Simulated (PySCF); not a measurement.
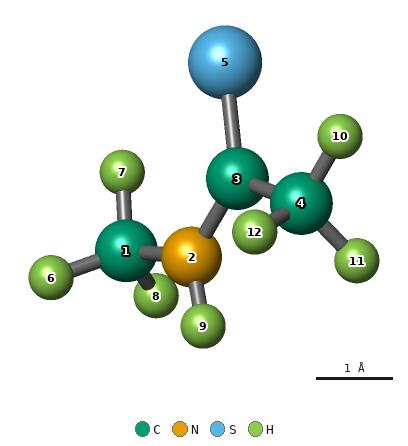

Fig. 1: The structure as given in the input (ball-and-stick view, seen at a tilt; atoms are numbered from 1 in the order of the input). Bond lengths as drawn: C–C 1.50 Å, C–H 1.09 Å, C–N 1.34 to 1.44 Å, C–S 1.64 Å and H–N 1.01 Å.

# Excited-state calculation of C$_{3}$H$_{7}$NS

System: C$_{3}$H$_{7}$NS, SMILES CNC(C)=S.
Method: TDDFT PBE0/def2-SVPD, vertical, gas phase, core orbitals frozen in the response (PySCF 2.14.0).

The geometry comes from this level: GFN2-xTB.

Log:
```
coarse grid: 10288 points
cycle   1  E = -570.7888515084  dE =  5.483e-01  |g| = 3.979e-01  |ddm| = 5.074e+00
cycle   2  E = -570.7003648230  dE =  8.849e-02  |g| = 6.875e-01  |ddm| = 1.781e+00
cycle   3  E = -570.8385934448  dE = -1.382e-01  |g| = 1.382e-01  |ddm| = 1.209e+00
cycle   4  E = -570.8434240432  dE = -4.831e-03  |g| = 2.587e-02  |ddm| = 2.267e-01
cycle   5  E = -570.8435975944  dE = -1.736e-04  |g| = 5.168e-03  |ddm| = 5.364e-02
cycle   6  E = -570.8436028724  dE = -5.278e-06  |g| = 2.775e-03  |ddm| = 1.092e-02
final grid: 93968 points
cycle   7  E = -570.8998543891  dE = -1.612e-05  |g| = 1.053e-02  |ddm| = 8.817e-02
cycle   8  E = -570.8997928824  dE =  6.151e-05  |g| = 1.842e-02  |ddm| = 3.528e-02
cycle   9  E = -570.8998816127  dE = -8.873e-05  |g| = 1.996e-03  |ddm| = 2.471e-02
cycle  10  E = -570.8998826632  dE = -1.050e-06  |g| = 3.021e-04  |ddm| = 3.217e-03
cycle  11  E = -570.8998826815  dE = -1.824e-08  |g| = 1.378e-04  |ddm| = 5.561e-04
cycle  12  E = -570.8998826856  dE = -4.113e-09  |g| = 3.478e-05  |ddm| = 2.431e-04
cycle  13  E = -570.8998826860  dE = -4.120e-10  |g| = 6.213e-06  |ddm| = 7.913e-05
```

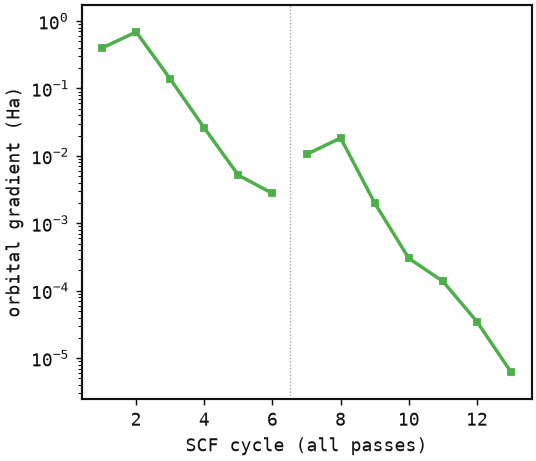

Fig. 2: Convergence of the self-consistent field: orbital gradient against the SCF cycle. The dotted line marks the change from a coarse to the final integration grid. The first 6 cycles use a coarse grid, the final grid takes over at cycle 7, and the field converges after 13 cycles in all.

```
converged SCF energy = -570.8998826860

Static polarisability (au): isotropic 70.244, principal 51.469 73.728 85.535

Singlet excitations
state   eV       nm        f      main configurations
  1   3.5128    352.9   0.00008   H->L 1.00
  2   5.2394    236.6   0.12982   H-1->L 0.70, H->L+1 0.26
  3   5.4029    229.5   0.12559   H->L+1 0.72, H-1->L 0.24
  4   5.8502    211.9   0.00623   H-1->L+1 0.99
  5   6.2706    197.7   0.01467   H->L+2 0.69, H->L+3 0.19, H->L+4 0.10
  6   6.4212    193.1   0.04024   H->L+3 0.74, H->L+2 0.12

Triplet excitations (Tamm-Dancoff, eV): 3.1721 3.4139
```

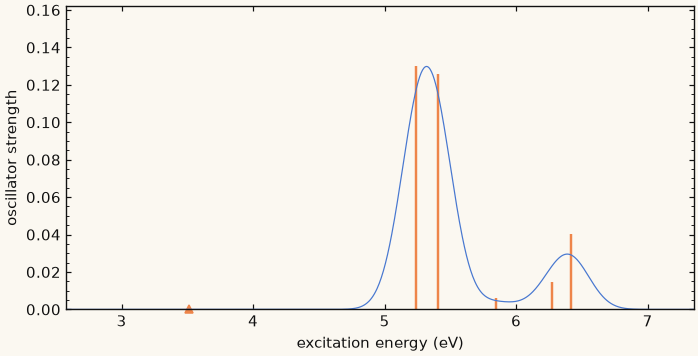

Fig. 3: Computed excitations as sticks (degenerate states added up, dark ones marked on the axis), with a Gaussian envelope of 0.35 eV full width at half maximum, scaled to the tallest. Of the 6 states the lowest lies at 3.51 eV (f = 0.000); the strongest line is at 5.24 eV, or 237 nm (f = 0.130).

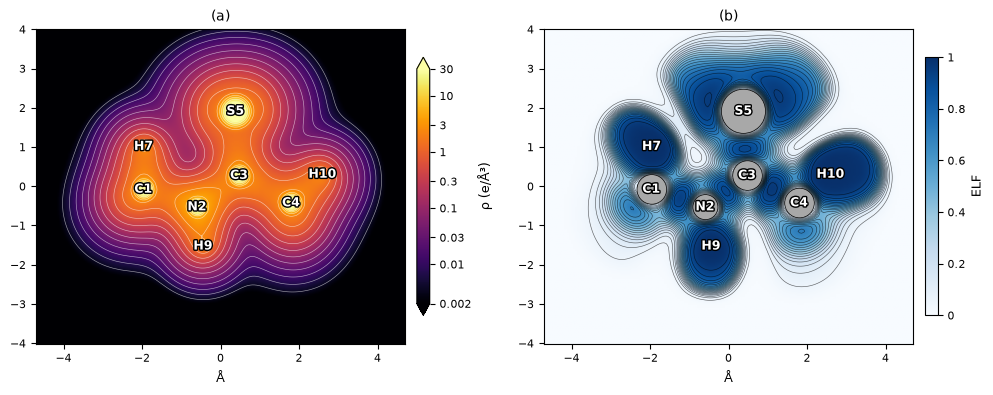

Fig. 4: (a) electron density; (b) electron localisation function on the plane of atoms C4, C3 and S5. Grey discs, where drawn, cover atomic cores. Atoms in the plane: C, N, S and H. C–N (1.34 Å): ρ is about 2.4 e/Å³ halfway; the ELF peaks at about 0.90 between the atoms, which marks a covalent bond. C–N (1.44 Å): ρ is about 2 e/Å³ halfway; the ELF peaks at about 0.95 between the atoms, which marks a shared electron pair.

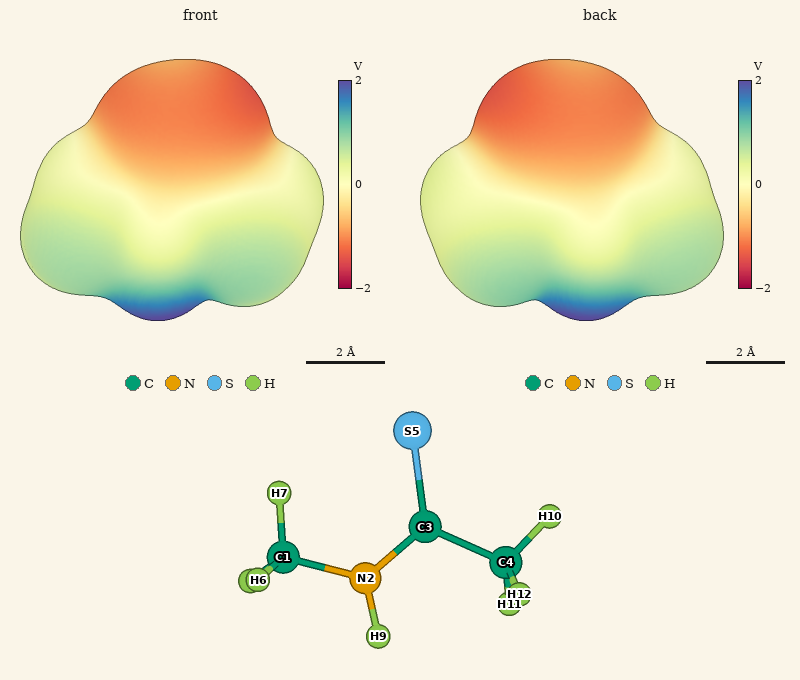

Fig. 5: The electrostatic potential painted on the density surface at 0.001 e/bohr³, seen face on and from behind; the colour scale runs from red (negative) to blue (positive). The bare structure is drawn below in the same view. A positive charge is drawn to the negative regions and a negative charge to the positive ones. Its dipole moment is 4.68 D.

The run was set up as follows.

The input:
```
{"job": {"kind": "uv", "xc": "PBE0", "basis": "def2-SVPD", "nstates": 6, "ntriplets": 2}, "charge": 0, "multiplicity": 1}
C      1.862758    -0.022992    -0.035035
N      0.460878     0.298437    -0.025970
C     -0.475852    -0.371944     0.659964
C     -1.871826     0.153568     0.520033
S     -0.140421    -1.674609     1.600386
H      2.449747     0.810248     0.356392
H      2.012282    -0.897759     0.596272
H      2.197218    -0.248433    -1.049353
H      0.170116     1.089883    -0.582079
H     -2.564314    -0.500926     1.040457
H     -2.157357     0.211817    -0.530403
H     -1.942031     1.152025     0.952747
```

The first line tells a small driver script what to run in PySCF; the rest is the geometry in Å.

Run as:
```bash
OMP_NUM_THREADS=1 python <driver script> task.json out
```

Key numbers:

```json
{"quantity": "outcome", "value": "converged"}
{"quantity": "total energy", "value": "−570.899883 hartree"}
{"quantity": "HOMO", "value": "−5.98 eV"}
{"quantity": "LUMO", "value": "−0.77 eV"}
{"quantity": "dipole moment", "value": "4.68 D"}
{"quantity": "mean polarisability", "value": "70.24 a.u."}
{"quantity": "lowest singlet excitation", "value": "3.51 eV"}
{"quantity": "hardware", "value": "1 CPU thread, shared host"}
{"quantity": "wall time", "value": "27 s"}
{"quantity": "peak memory", "value": "0.7 GiB"}
```

Hardware used: one thread of Arm Neoverse N1. The machine was shared with other jobs.
